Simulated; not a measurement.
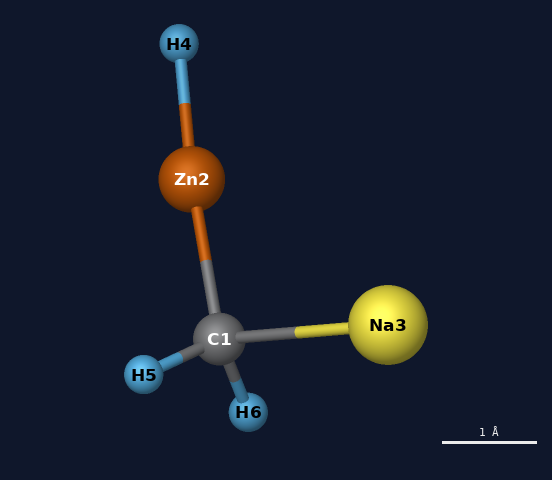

The view is orthographic, and the bar gives the scale. The computed structure is the end point of a PBE0-D4/def2-TZVP optimisation. No frequency run is at hand to confirm it as a minimum.

Reconstruct the coordinates (Å) as seen: x to the right, y up, z towards the viewer, origin at the mean of the atomic positions.

```xyz
6
CH3NaZn
C   -0.10  -0.64   0.11
Zn  -0.39   1.06  -0.64
Na   1.70  -0.49   1.57
H   -0.53   2.51  -1.19
H   -0.90  -1.02   0.75
H    0.21  -1.42  -0.59
```

Time and hardware: the PBE0-D4/def2-TZVP run behind this (6 atoms in its input) took 23 s (wall time) on 2 threads of Arm Neoverse V1. The host was shared, so the time is rough. The program was a development build.
